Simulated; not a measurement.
# GaHgP2: what a guessed cell relaxes into

Where does this trial cell of GaHgP2 go when cell and atoms are let free?

Program: an electronic-structure code. Level of theory: DFT PBE, scalar-relativistic, plane waves, PAW. These are calculated values, not measurements.

**1. Starting point**

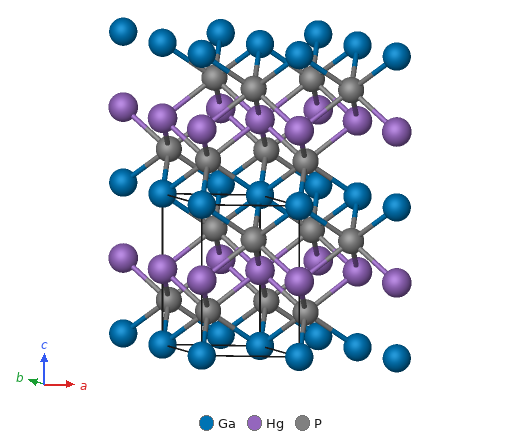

Start, viewed slightly off an axis; gallium blue, mercury purple, phosphorus grey. 2×2×2 cells are drawn. Atoms on the faces are drawn again on the opposite ones.

As a file:

```cif
data_structure
_symmetry_space_group_name_H-M 'P 1'
_symmetry_Int_Tables_number 1
_cell_length_a 3.7388
_cell_length_b 3.7388
_cell_length_c 5.7951
_cell_angle_alpha 90.000
_cell_angle_beta 90.000
_cell_angle_gamma 120.000
_cell_volume 70.15
loop_
_atom_site_label
_atom_site_type_symbol
_atom_site_fract_x
_atom_site_fract_y
_atom_site_fract_z
_atom_site_occupancy
Ga1 Ga 0.00000 0.00000 0.00000 1
Hg1 Hg 0.00000 0.00000 0.50000 1
P1 P 0.33333 0.66667 0.25000 1
P2 P 0.66667 0.33333 0.75000 1
```

A structure generator made this guess: ordered mixture on the cation sites of nickel arsenide (P-3m1, No. 164). Lengths come from tabulated atomic sizes and are only a guess.

**2. The guess as it stands, on a coarse mesh**

The input, input.yaml:

```yaml
crystal:
  lattice:
    - [3.73875238, 0.0, 0.0]
    - [-1.86937619, 3.23785454, 0.0]
    - [0.0, 0.0, 5.79506618]
  atoms:
    - { symbol: Ga, position: [0.0, 0.0, 0.0] }
    - { symbol: Hg, position: [0.0, 0.0, 0.5] }
    - { symbol: P, position: [0.33333333, 0.66666667, 0.25] }
    - { symbol: P, position: [0.66666667, 0.33333333, 0.75] }
basis:
  ecutwfc: 420
kpoints:
  mp_grid: { grid: [6, 6, 4] }
hamiltonian:
  xc: pbe
scf:
  occupations: { method: gaussian, width: 0.1 }
  lower_state_search: "off"
output:
  forces: true
  stress: true
  eigenvalues: true
```

The run is started by

```bash
$ dft run input.yaml --threads 1 --pin off --max-ram 2560MiB --backend cpu --events-out ev --progress --plain --runs-dir out
```

The program printed (excerpt; [...] marks lines left out):

```text
Warning: RAYON_NUM_THREADS=1 ignored (pool sized by the plan → 1); use --threads N
[...]
Pseudopotentials: kind: paw
Pseudopotential: Ga, paw, valence charge 13, recommended cutoff 420 eV (normal), Ga.paw
Pseudopotential: Hg, paw, valence charge 20, recommended cutoff 420 eV (normal), Hg.paw
Pseudopotential: P, paw, valence charge 5, recommended cutoff 420 eV (normal), P.paw
Functional definition: PBE
[...]
Crystal: 4 atoms, lattice volume = 70.152 Å³
Basis set: ecut = 420 eV, 1399 PW (Γ), exchange–correlation on 50×50×80 points (8 copies of the dense FFT grid, shifted against one another)
Bands: 26, of which v1, the nominal top of the filled ones, is band 22 counted from 1 (21 counted from 0)
Symmetry: 12 space group operations
[...]
SCF converged after 7 iterations
Free energy (F): -19106.080966 eV
[...]
E sigma→0 (E₀):  -19106.074960 eV
Entropy (-TS):   -0.012010 eV (-3.003 meV/atom)
Fermi energy:    12.051446 eV
[...]
--- Forces (eV/Å), atoms counted from 1 ---
  atom   1  Ga    -0.00000000    -0.00000000     0.00000000
  atom   2  Hg     0.00000000     0.00000000     0.00000000
  atom   3  P     -0.00000000     0.00000000    -1.28245923
  atom   4  P      0.00000000    -0.00000000     1.28245923
[...]
--- Stress (GPa, compression-positive) ---
        9.183330      -0.000000       0.000000
       -0.000000       9.183330      -0.000000
        0.000000      -0.000000      17.928680
  P = ⅓ Tr σ = 12.0984 GPa (120.984 kbar)
--- Band table (eV; the first three rows and the last of 24) ---
[... band rows left out ...]
[...]
```

It took 2.8 s on 1 thread of Intel Xeon at 2.70GHz, shared host; peak memory 0.38 GiB.

From the probe: pressure 12.1 GPa, largest force 1.28 eV/Å, gap on this mesh none (metal). A guess like this is first relaxed loosely on the coarse mesh.

**3. Rough relaxation on the coarse mesh**

input.yaml, as its differences from that of step 2:

```diff
@@ -23 +23,6 @@
   eigenvalues: true
+relax:
+  adjacent_minimum: "off"
+  f_tol: 0.04
+  max_steps: 70
+  cell: { stress_tol: 0.4 }
```

The run is started by

```bash
$ dft run input.yaml --threads 1 --pin off --max-ram 2560MiB --backend cpu --events-out ev --progress --plain --runs-dir out
```

The program printed:

```text
Warning: RAYON_NUM_THREADS=1 ignored (pool sized by the plan → 1); use --threads N
Engine: dft, x86_64-unknown-linux-gnu
[... 5 set-up lines as earlier in the session ...]
  parameter kappa = 0.804
  parameter beta = 0.06672455060314922
  exchange = pbe_x(kappa = kappa, mu = beta*pi^2/3)
  correlation = pbe_c(beta = beta)
Crystal: 4 atoms, lattice volume = 70.152 Å³
Basis set: ecut = 420 eV, 1399 PW (Γ), exchange–correlation on 50×50×80 points (8 copies of the dense FFT grid, shifted against one another)
Bands: 26, of which v1, the nominal top of the filled ones, is band 22 counted from 1 (21 counted from 0)
[... 1 set-up line as earlier in the session ...]
Space group: P-3m1 (ITA 164), of the structure as read, at distance tolerance 4.1e-5 Å
k-points: 24 of 144
Non-local potential: Ga, projectors of the file, l = 0: 2, l = 1: 2, l = 2: 3, l = 3: 1
Non-local potential: Hg, projectors of the file, l = 0: 3, l = 1: 2, l = 2: 2, l = 3: 1
Non-local potential: P, projectors of the file, l = 0: 2, l = 1: 2, l = 2: 2
PAW form: soft (Blöchl's): semilocal exchange-correlation on the pseudo side does not see the compensation charge
PAW one-centre angular grid: Ga, 590 points (default); XC on 64 Gauss nodes
PAW one-centre angular grid: Hg, 590 points (default); XC on 64 Gauss nodes
PAW one-centre angular grid: P, 110 points (default); XC on 64 Gauss nodes
Initial density: superposition of atomic densities (neutral atoms: chi_scale 0, normalization atom), corrected by the library's trained network
Initial wavefunctions: pseudopotential atomic-orbital guess
Functional: x = pbe(κ = 0.804, μ = 0.2195149727645171), c = pbe(β = 0.06672455060314922)
SCF iter   1: F=—  HF=-19106.081615 eV  |F-HF|=—  |Δ(HF+E_count)|=         —  Δρ=3.21e-3  dr2=6.81e-3  ethr=1.77e-3  ⟨swp⟩=6.2  Hψ=2770  notcnv=0
preconditioner: auto → Resta (q_TF=auto, 2.515 Å⁻¹)  ε∞=5.8  [insulator: Δε(μ)=0.113 eV  Ē_g=11.950 eV  σ=0.100 eV  W_gap=0.55  n_scr=22 (ndim 8)  ℏωp=26.2 eV  f_vac=0.000  D(μ)=2.29/eV (n_scr^D=22)  ε∞_Penn≈5.8]
SCF iter   2: F=—  HF=-19106.081204 eV  |F-HF|=—  |Δ(HF+E_count)|=   4.11e-4  Δρ=1.75e-3  dr2=1.85e-3  ethr=1.58e-5  ⟨swp⟩=2.0  Hψ=1043  notcnv=0
SCF iter   3: F=—  HF=-19106.081012 eV  |F-HF|=—  |Δ(HF+E_count)|=   1.92e-4  Δρ=3.02e-4  dr2=4.69e-5  ethr=4.30e-6  ⟨swp⟩=2.0  Hψ=1030  notcnv=0
SCF iter   4: F=—  HF=-19106.080965 eV  |F-HF|=—  |Δ(HF+E_count)|=   4.64e-5  Δρ=1.29e-4  dr2=1.07e-5  ethr=1.09e-7  ⟨swp⟩=2.0  Hψ=1037  notcnv=0
SCF iter   5: F=—  HF=-19106.080964 eV  |F-HF|=—  |Δ(HF+E_count)|=   7.96e-7  Δρ=5.15e-5  dr2=1.77e-6  ethr=2.48e-8  ⟨swp⟩=2.0  Hψ=1032  notcnv=0
SCF iter   6: F=—  HF=-19106.080965 eV  |F-HF|=—  |Δ(HF+E_count)|=   1.01e-6  Δρ=1.26e-5  dr2=1.18e-7  ethr=4.12e-9  ⟨swp⟩=2.2  Hψ=906  notcnv=0
SCF iter   7: F=-19106.080966 eV  HF=-19106.080966 eV  |F-HF|=4.18e-9  |Δ(HF+E_count)|=   9.43e-8  Δρ=2.21e-6  dr2=4.22e-9  ethr=2.33e-10  ⟨swp⟩=6.5  Hψ=2646  notcnv=0
SCF 1 converged in 7 iterations: F = -19106.080966 eV  dr2 = 4.22e-9
relax step   1: F+E_penalty+E_count = -19106.08096555 eV  Δ(F+E_penalty+E_count) = +0.000e0 eV  max|allowed force component| = 1.282e0 eV/Å  Δτ_max = 0.0000 Å  P = +12.098 GPa  Ω = 70.152 Å³  (7 SCF iters, dr2 threshold 1.00e-7 eV, accepted)
Crystal: 4 atoms, lattice volume = 75.861 Å³
Basis set: ecut = 420 eV, 1461 PW (Γ), exchange–correlation on 50×50×80 points (8 copies of the dense FFT grid, shifted against one another)
Initial density: handed on by an earlier stage of this run
Initial wavefunctions: those handed on with the density
iter 1 solved again at ethr=3.39e-4 eV; its pass at ethr=3.10e-3 eV (dr2=1.46e-1 eV) is discarded
SCF iter   1: F=—  HF=-19106.588235 eV  |F-HF|=—  |Δ(HF+E_count)|=         —  Δρ=9.44e-3  dr2=1.48e-1  ethr=3.39e-4  ⟨swp⟩=1.2  Hψ=3799  notcnv=0
preconditioner: auto → Kerker (q_TF=auto, 2.482 Å⁻¹)  [metal: Δε(μ)=0.057 eV  Ē_g=11.576 eV  σ=0.100 eV  W_gap=0.31  n_scr=22 (ndim 8)  ℏωp=25.2 eV  f_vac=0.001  D(μ)=1.83/eV (n_scr^D=10)]
SCF iter   2: F=—  HF=-19106.560691 eV  |F-HF|=—  |Δ(HF+E_count)|=   2.75e-2  Δρ=4.33e-3  dr2=3.95e-2  ethr=3.39e-4  ⟨swp⟩=2.1  Hψ=822  notcnv=0
SCF iter   3: F=—  HF=-19106.553154 eV  |F-HF|=—  |Δ(HF+E_count)|=   7.54e-3  Δρ=1.39e-3  dr2=3.77e-3  ethr=9.19e-5  ⟨swp⟩=2.2  Hψ=1066  notcnv=0
SCF iter   4: F=—  HF=-19106.553078 eV  |F-HF|=—  |Δ(HF+E_count)|=   7.56e-5  Δρ=9.04e-4  dr2=6.61e-4  ethr=8.76e-6  ⟨swp⟩=2.0  Hψ=1078  notcnv=0
SCF iter   5: F=—  HF=-19106.552539 eV  |F-HF|=—  |Δ(HF+E_count)|=   5.39e-4  Δρ=3.09e-4  dr2=1.75e-4  ethr=1.54e-6  ⟨swp⟩=2.0  Hψ=1048  notcnv=0
SCF iter   6: F=—  HF=-19106.552548 eV  |F-HF|=—  |Δ(HF+E_count)|=   8.69e-6  Δρ=1.06e-4  dr2=7.61e-6  ethr=4.07e-7  ⟨swp⟩=3.0  Hψ=1051  notcnv=0
SCF iter   7: F=—  HF=-19106.552548 eV  |F-HF|=—  |Δ(HF+E_count)|=   2.35e-7  Δρ=2.64e-5  dr2=4.58e-7  ethr=1.77e-8  ⟨swp⟩=2.0  Hψ=1038  notcnv=0
SCF iter   8: F=-19106.552548 eV  HF=-19106.552548 eV  |F-HF|=2.62e-10  |Δ(HF+E_count)|=   1.29e-7  Δρ=5.66e-6  dr2=2.87e-8  ethr=9.30e-10  ⟨swp⟩=7.4  Hψ=3051  notcnv=0
SCF 2 converged in 8 iterations: F = -19106.552548 eV  dr2 = 2.87e-8
relax step   2: F+E_penalty+E_count = -19106.55254825 eV  Δ(F+E_penalty+E_count) = -4.716e-1 eV  max|allowed force component| = 4.397e-1 eV/Å  Δτ_max = 0.0983 Å  P = +2.275 GPa  Ω = 75.861 Å³  energy of the carried Pulay correction = -1.634e-3 eV  (8 SCF iters, dr2 threshold 4.00e-7 eV, accepted)
Crystal: 4 atoms, lattice volume = 77.074 Å³
Basis set: ecut = 420 eV, 1521 PW (Γ), exchange–correlation on 50×50×80 points (8 copies of the dense FFT grid, shifted against one another)
iter 1 solved again at ethr=4.55e-5 eV; its pass at ethr=3.10e-3 eV (dr2=1.96e-2 eV) is discarded
SCF iter   1: F=—  HF=-19106.671800 eV  |F-HF|=—  |Δ(HF+E_count)|=         —  Δρ=4.78e-3  dr2=1.96e-2  ethr=4.55e-5  ⟨swp⟩=2.0  Hψ=3973  notcnv=0
preconditioner: auto → Kerker (q_TF=auto, 2.475 Å⁻¹)  [metal: Δε(μ)=0.012 eV  Ē_g=11.409 eV  σ=0.100 eV  W_gap=0.07  n_scr=22 (ndim 8)  ℏωp=25.0 eV  f_vac=0.000  D(μ)=2.39/eV (n_scr^D=22)]
SCF iter   2: F=—  HF=-19106.668733 eV  |F-HF|=—  |Δ(HF+E_count)|=   3.07e-3  Δρ=2.44e-3  dr2=4.58e-3  ethr=4.55e-5  ⟨swp⟩=2.0  Hψ=903  notcnv=0
SCF iter   3: F=—  HF=-19106.668274 eV  |F-HF|=—  |Δ(HF+E_count)|=   4.59e-4  Δρ=6.24e-4  dr2=2.52e-4  ethr=1.07e-5  ⟨swp⟩=2.3  Hψ=1017  notcnv=0
SCF iter   4: F=—  HF=-19106.668304 eV  |F-HF|=—  |Δ(HF+E_count)|=   3.00e-5  Δρ=3.03e-4  dr2=4.66e-5  ethr=5.86e-7  ⟨swp⟩=2.0  Hψ=1053  notcnv=0
SCF iter   5: F=—  HF=-19106.668279 eV  |F-HF|=—  |Δ(HF+E_count)|=   2.53e-5  Δρ=8.01e-5  dr2=7.69e-6  ethr=1.08e-7  ⟨swp⟩=2.0  Hψ=1036  notcnv=0
SCF iter   6: F=—  HF=-19106.668281 eV  |F-HF|=—  |Δ(HF+E_count)|=   1.99e-6  Δρ=2.85e-5  dr2=1.09e-6  ethr=1.79e-8  ⟨swp⟩=2.0  Hψ=1041  notcnv=0
SCF iter   7: F=-19106.668281 eV  HF=-19106.668281 eV  |F-HF|=1.95e-8  |Δ(HF+E_count)|=   1.16e-7  Δρ=7.40e-6  dr2=5.86e-8  ethr=9.30e-10  ⟨swp⟩=7.0  Hψ=3127  notcnv=0
SCF 3 converged in 7 iterations: F = -19106.668281 eV  dr2 = 5.86e-8
relax step   3: F+E_penalty+E_count = -19106.66828072 eV  Δ(F+E_penalty+E_count) = -1.157e-1 eV  max|allowed force component| = 2.082e-1 eV/Å  Δτ_max = 0.0456 Å  P = +0.362 GPa  Ω = 77.074 Å³  energy of the carried Pulay correction = -1.965e-3 eV  (7 SCF iters, dr2 threshold 4.00e-7 eV, accepted)
[... 13 lines left out ...]
relax step   4: F+E_penalty+E_count = -19106.72135086 eV  Δ(F+E_penalty+E_count) = -5.307e-2 eV  max|allowed force component| = 1.385e-1 eV/Å  Δτ_max = 0.0596 Å  P = +0.771 GPa  Ω = 76.281 Å³  energy of the carried Pulay correction = -1.749e-3 eV  (8 SCF iters, dr2 threshold 4.00e-7 eV, accepted)
[... 11 lines left out ...]
relax step   5: F+E_penalty+E_count = -19106.71251835 eV  Δ(F+E_penalty+E_count) = +8.833e-3 eV  max|allowed force component| = 1.668e-1 eV/Å  Δτ_max = 0.0205 Å  P = -0.639 GPa  Ω = 76.874 Å³  energy of the carried Pulay correction = -1.911e-3 eV  (7 SCF iters, dr2 threshold 4.00e-7 eV, rejected (line search))
[... 13 lines left out ...]
relax step   6: F+E_penalty+E_count = -19106.72646657 eV  Δ(F+E_penalty+E_count) = -5.116e-3 eV  max|allowed force component| = 1.500e-2 eV/Å  Δτ_max = 0.0117 Å  P = -0.049 GPa  Ω = 76.769 Å³  energy of the carried Pulay correction = -1.882e-3 eV  (8 SCF iters, accepted)
[... 11 lines left out ...]
relax step   7: F+E_penalty+E_count = -19106.74131209 eV  Δ(F+E_penalty+E_count) = -1.485e-2 eV  max|allowed force component| = 1.588e-2 eV/Å  Δτ_max = 0.0000 Å  P = +0.273 GPa  Ω = 76.769 Å³  stress off target by 7.40e-1 GPa  SCF on the basis re-selected at this cell (its energy is not comparable with the rows above)  (6 SCF iters)
[... 11 lines left out ...]
relax step   8: F+E_penalty+E_count = -19106.74373848 eV  Δ(F+E_penalty+E_count) = -2.426e-3 eV  max|allowed force component| = 2.415e-2 eV/Å  Δτ_max = 0.0078 Å  P = +0.232 GPa  Ω = 76.805 Å³  energy of the carried Pulay correction = -6.242e-6 eV  (6 SCF iters, dr2 threshold 4.00e-7 eV, accepted)
[... 11 lines left out ...]
relax step   9: F+E_penalty+E_count = -19106.74423516 eV  Δ(F+E_penalty+E_count) = -4.967e-4 eV  max|allowed force component| = 1.475e-3 eV/Å  Δτ_max = 0.0132 Å  P = -0.019 GPa  Ω = 77.125 Å³  energy of the carried Pulay correction = -8.711e-5 eV  (6 SCF iters, dr2 threshold 4.00e-7 eV, accepted)
Basis set: ecut = 420 eV, 1499 PW (Γ), exchange–correlation on 50×50×96 points (8 copies of the dense FFT grid, shifted against one another)
iter 1 solved again at ethr=2.31e-8 eV; its pass at ethr=3.10e-3 eV (dr2=9.92e-6 eV) is discarded
SCF iter   1: F=—  HF=-19106.744213 eV  |F-HF|=—  |Δ(HF+E_count)|=         —  Δρ=1.40e-4  dr2=3.86e-7  ethr=2.31e-8  ⟨swp⟩=4.4  Hψ=4787  notcnv=0
preconditioner: auto → Resta (q_TF=auto, 2.475 Å⁻¹)  ε∞=5.9  [insulator: Δε(μ)=0.182 eV  Ē_g=11.331 eV  σ=0.100 eV  W_gap=0.68  n_scr=22 (ndim 8)  ℏωp=25.0 eV  f_vac=0.000  D(μ)=1.18/eV (n_scr^D=2)  ε∞_Penn≈5.9]
SCF iter   2: F=—  HF=-19106.744305 eV  |F-HF|=—  |Δ(HF+E_count)|=   9.16e-5  Δρ=7.07e-5  dr2=1.03e-7  ethr=8.99e-10  ⟨swp⟩=1.8  Hψ=677  notcnv=0
SCF iter   3: F=—  HF=-19106.744334 eV  |F-HF|=—  |Δ(HF+E_count)|=   2.99e-5  Δρ=2.86e-6  dr2=2.68e-9  ethr=2.40e-10  ⟨swp⟩=2.2  Hψ=988  notcnv=0
iter 4 did not close the SCF: its close was put off for the readings that it lacked (scf_convergence_deferred on its scf_iter line)
SCF iter   4: F=-19106.744334 eV  HF=-19106.744334 eV  |F-HF|=7.93e-10  |Δ(HF+E_count)|=   1.41e-8  Δρ=7.86e-7  dr2=3.58e-10  ethr=6.23e-12  ⟨swp⟩=2.0  Hψ=1039  notcnv=0
iter 5 did not close the SCF: its close was put off for the readings that it lacked (scf_convergence_deferred on its scf_iter line)
SCF iter   5: F=-19106.744334 eV  HF=-19106.744334 eV  |F-HF|=2.18e-11  |Δ(HF+E_count)|=  8.26e-10  Δρ=2.05e-7  dr2=4.23e-11  ethr=1.00e-12  ⟨swp⟩=2.0  Hψ=975  notcnv=0
SCF iter   6: F=-19106.744334 eV  HF=-19106.744334 eV  |F-HF|=0.00e0  |Δ(HF+E_count)|=  2.18e-11  Δρ=9.45e-8  dr2=7.10e-12  ethr=1.00e-12  ⟨swp⟩=3.6  Hψ=2272  notcnv=0
SCF 10 converged in 6 iterations: F = -19106.744334 eV  dr2 = 7.10e-12
relax step  10: F+E_penalty+E_count = -19106.74433443 eV  Δ(F+E_penalty+E_count) = -9.927e-5 eV  max|allowed force component| = 1.455e-3 eV/Å  Δτ_max = 0.0000 Å  P = -0.020 GPa  Ω = 77.125 Å³  stress off target by 2.66e-1 GPa  SCF on the basis re-selected at this cell (its energy is not comparable with the rows above)  (6 SCF iters)
basis re-selected at this cell: Δ(F+E_penalty+E_count) = -9.927e-5 eV, ΔP = -0.001 GPa vs the last step (what re-selecting the basis moved, of the pressure what is left beyond the Pulay correction that the steps carried, after the strain that the cell walked since its last selection, with what the two solves' SCF thresholds leave and, on support functions, any second-order correction that the steps lacked; it is no measure of the basis error at this ecutwfc). The dense FFT grid was sized anew with the basis: this SCF ran on 25×25×48 points, the steps before it on 25×25×45, so part of this shift can come from that change (see relax.cell in the input reference). This SCF's stress stands 2.66e-1 GPa from its target on what of the cell is left free (relax.cell.stress_tol is 4.00e-1 GPa) and its largest allowed force component is 1.45e-3 eV/Å (relax.f_tol is 4.00e-2 eV/Å): within both
SCF converged after 6 iterations
Free energy (F): -19106.744334 eV
Harris-Foulkes:  -19106.744334 eV  (|F-HF|=0.00e0)
Internal energy: -19106.738415 eV  (E = F + TS)
E sigma→0 (E₀):  -19106.741375 eV
Entropy (-TS):   -0.005919 eV (-1.480 meV/atom)
Fermi energy:    10.147309 eV
--- Per-component energies (eV) ---
  E_band       = -452.229563
  E_kinetic    = 855.715078
  E_local      = -5127.024072  (includes V_loc(G=0)·N_el)
  E_nonlocal   = 565.569314
  E_hartree    = 2280.796178
  E_xc         = -410.518435
  E_vxc        = -439.445165  (∫ρ·V_xc dr)
  E_paw        = -13072.468501  (= ΣΔE_a)
  E_vpaw       = -868.637937  (= ΣTr[D̂ρ^β])
  E_aug_tail   = 0.000826  (compensation charges beyond the density's cutoff)
  E_ewald      = -4198.808804
  E_smearing   = -0.005919  (= −TS)
  E_closure    = 0.000000  (closes the sum)
  Σ components = -19106.744334   (vs F -19106.744334, Δ=0.00e0)
--- Forces (eV/Å), atoms counted from 1 ---
  atom   1  Ga     0.00000000     0.00000000     0.00000000
  atom   2  Hg     0.00000000     0.00000000     0.00000000
  atom   3  P     -0.00000000     0.00000000     0.00145466
  atom   4  P      0.00000000     0.00000000    -0.00145466
  max |Σ_I F_I| component: 1.85e-17 eV/Å
--- Stress (GPa, compression-positive) ---
        0.103297      -0.000000      -0.000000
       -0.000000       0.103297       0.000000
       -0.000000       0.000000      -0.265901
  P = ⅓ Tr σ = -0.0198 GPa (-0.198 kbar)
--- Band table (eV; the first three rows and the last of 24) ---
  k-point 0: bands = ["-104.3755", "-52.8347", "-52.8242", "-52.8242", "-4.2986", "-4.2986", "-4.2601", "-4.2218", "-4.2218", "-2.4394", "-0.2354", "2.5883", "3.4791", "3.4791", "3.7849", "3.7849", "3.8093", "9.3145", "10.5386", "10.5386", "10.5869", "11.1536", "11.1536", "14.2457", "15.4807", "15.4807"]
  k-point 1: bands = ["-104.3755", "-52.8347", "-52.8242", "-52.8242", "-4.2985", "-4.2985", "-4.2594", "-4.2218", "-4.2218", "-2.3160", "-0.6267", "2.9669", "3.4782", "3.4782", "3.7828", "3.7828", "4.1866", "7.6426", "10.6328", "10.6328", "11.0747", "11.0747", "12.1851", "14.2500", "15.4470", "15.5251"]
  k-point 2: bands = ["-104.3755", "-52.8346", "-52.8242", "-52.8242", "-4.2985", "-4.2985", "-4.2587", "-4.2217", "-4.2217", "-2.1435", "-1.0078", "3.1594", "3.4774", "3.4774", "3.7807", "3.7807", "5.3932", "5.8853", "10.8042", "10.8042", "10.9191", "10.9191", "13.7258", "13.7644", "15.2164", "15.5712"]
  k-point 23: bands = ["-104.3754", "-52.8341", "-52.8279", "-52.8279", "-4.3536", "-4.3536", "-4.2203", "-4.2203", "-4.2123", "0.6044", "0.6044", "3.4136", "3.5902", "3.5902", "3.6539", "3.8082", "3.8082", "5.8395", "6.4211", "6.4211", "10.3533", "10.3533", "11.0830", "11.9381", "13.3232", "13.3232"]
--- Relaxed structure (8 steps of the walk, 7 accepted, 2 SCFs on fresh bases) ---
  F+E_penalty+E_count = -19106.74433443 eV   max|allowed force component| = 1.455e-3 eV/Å   (the final SCF, on the basis selected at the relaxed cell)
  cell:  # Å, volume = 77.1249 Å³
    - [3.610495818164537, 4.655737024003132e-34, 6.929761256656879e-17]
    - [-1.8052479090822684, 3.12678109878797, -3.4648806283284395e-17]
    - [1.0741129930372929e-16, 2.164917712645296e-33, 6.831721756843922]
  atoms:
    - { symbol: Ga, position: [-4.927159189676124e-34, -1.741078041691254e-34, 8.980346843822276e-19] }
    - { symbol: Hg, position: [0.0, -8.736370244785302e-35, 0.5] }
    - { symbol: P, position: [0.3333333333333333, 0.6666666666666666, 0.21328619931187423] }
    - { symbol: P, position: [0.6666666666666666, 0.3333333333333333, 0.7867138006881258] }
```

It took 44 s on 1 thread of Intel Xeon at 2.70GHz, shared host; peak memory 0.41 GiB.

Step by step:

| step | energy from step 1 (eV/cell) | largest force component (eV/Å) | pressure (GPa) | volume (Å³) |
| --- | --- | --- | --- | --- |
| 1 | 0.0000 | 1.2825 | 12.10 | 70.15 |
| 2 | -0.4716 | 0.4397 | 2.28 | 75.86 |
| 3 | -0.5873 | 0.2082 | 0.36 | 77.07 |
| 4 | -0.6404 | 0.1385 | 0.77 | 76.28 |
| 5 | -0.6316 | 0.1668 | -0.64 | 76.87 |
| 6 | -0.6455 | 0.0150 | -0.05 | 76.77 |
| 7 | -0.6603 | 0.0159 | 0.27 | 76.77 |
| 8 | -0.6628 | 0.0242 | 0.23 | 76.81 |
| 9 | -0.6633 | 0.0015 | -0.02 | 77.12 |
| 10 | -0.6634 | 0.0015 | -0.02 | 77.12 |

Step 1 is the start. Steps 7, 10 each repeat the geometry before them on a plane-wave basis chosen anew, so the energy can jump there without any move. Step 5 was tried and not accepted.

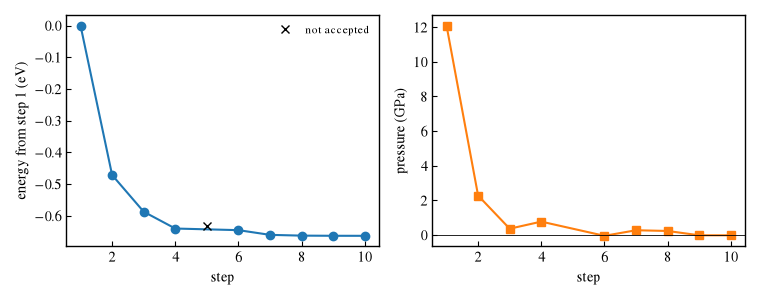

Energy and pressure along the relaxation.

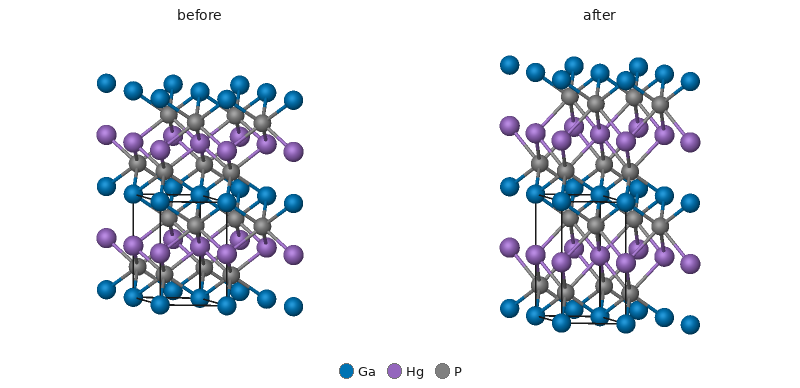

Before and after, at one scale.

|  | before | after | change |
| --- | --- | --- | --- |
| a (Å) | 3.739 | 3.610 | -3.4 % |
| b (Å) | 3.739 | 3.610 | -3.4 % |
| c (Å) | 5.795 | 6.832 | +17.9 % |
| volume (Å³/atom) | 17.54 | 19.28 | +9.9 % |
| shortest distance (Å) | 2.600 | 2.543 | -2.2 % |
| space group (0.01 Å) | P-3m1 | P-3m1 | same |

Forces and stress were held to the start's 12 operations: a distortion of lower symmetry was not tested.

(Continued in part 2 of 2.)
